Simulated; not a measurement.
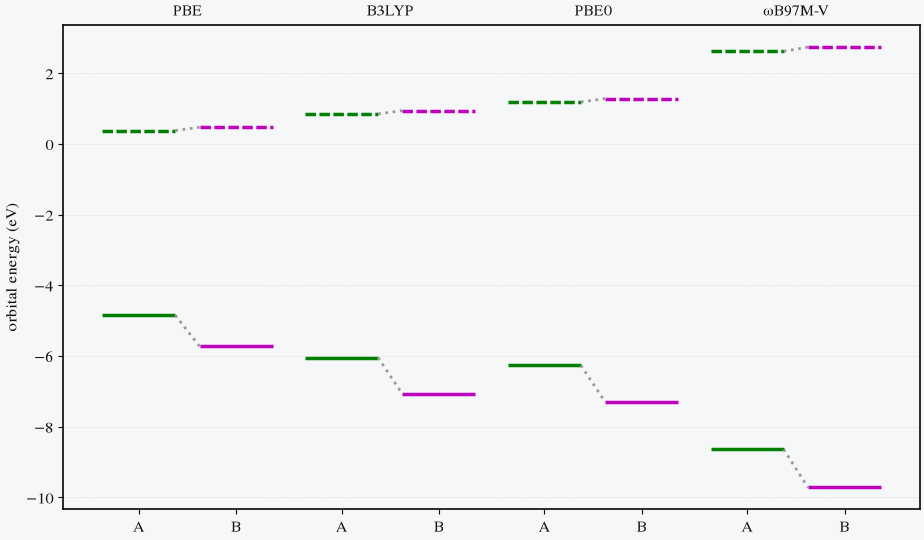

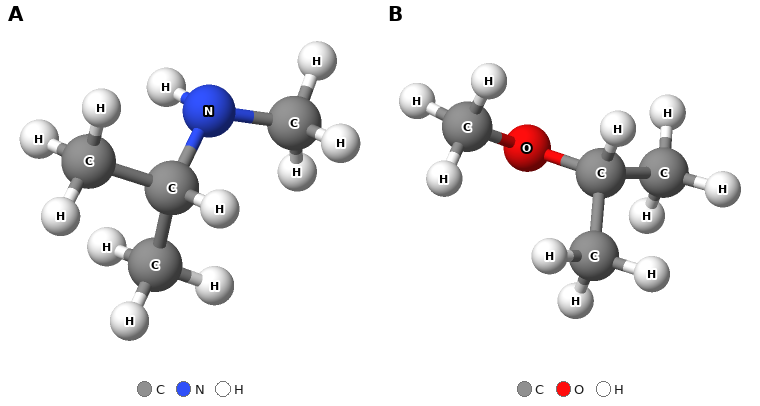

One change: A, C₄H₁₁N (SMILES CNC(C)C), becomes B, C₄H₁₀O (SMILES COC(C)C). CH₄N (bound through N) on C is replaced by CH₃O (bound through O). HOMO (solid) and LUMO (dashed) computed in def2-TZVPP at PBE0-D4/def2-TZVP geometries, both minima by their frequencies, gas phase. Empty levels above zero depend strongly on the basis.

Question: What does the change do to HOMO and LUMO?

Answer: PBE: the HOMO falls by 0.88 eV, the LUMO rises by 0.09 eV, and the separation goes from 5.22 to 6.20 eV. B3LYP: the HOMO falls by 1.03 eV, the LUMO rises by 0.09 eV, and the separation goes from 6.89 to 8.02 eV. PBE0: the HOMO falls by 1.04 eV, the LUMO rises by 0.10 eV, and the separation goes from 7.45 to 8.58 eV. ωB97M-V: the HOMO falls by 1.08 eV, the LUMO rises by 0.12 eV, and the separation goes from 11.26 to 12.45 eV.

Question: Do the functionals agree on the effect?

Answer: They agree on the direction for both levels; the HOMO shift lies between −1.08 and −0.88 eV and the LUMO shift between 0.09 and 0.12 eV, while the separations themselves differ by up to 6.3 eV between functionals.

Caveats: one conformer of each flexible molecule.
